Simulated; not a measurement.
# Electron bands of AlP

A single layer of AlP with a hexagonal cell, flat; a = 3.894 Å in the plane. These bands were calculated with the LDA functional (a plane-wave cutoff of 420 eV and 6 × 6 × 1 k-points). Dots are the computed points. Zero is the top of the valence band.

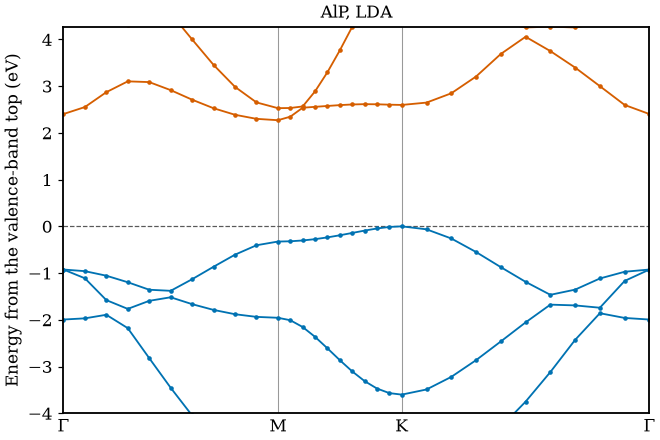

**Where on the path does the valence band peak?** At K.

**Where does the lowest empty state lie?** At M.

**Is the gap on this path direct, and how large is it?** Indirect, 2.27 eV; the smallest vertical gap is 2.60 eV.

LDA as a rule gives too small a gap, so the measured one is probably larger.

Measured cost: 1.8 s on 4 threads of Arm Neoverse V2, shared host (SCF and bands, LDA, AlP, 2 atoms, k-mesh 6×6×1, cutoff 420 eV).
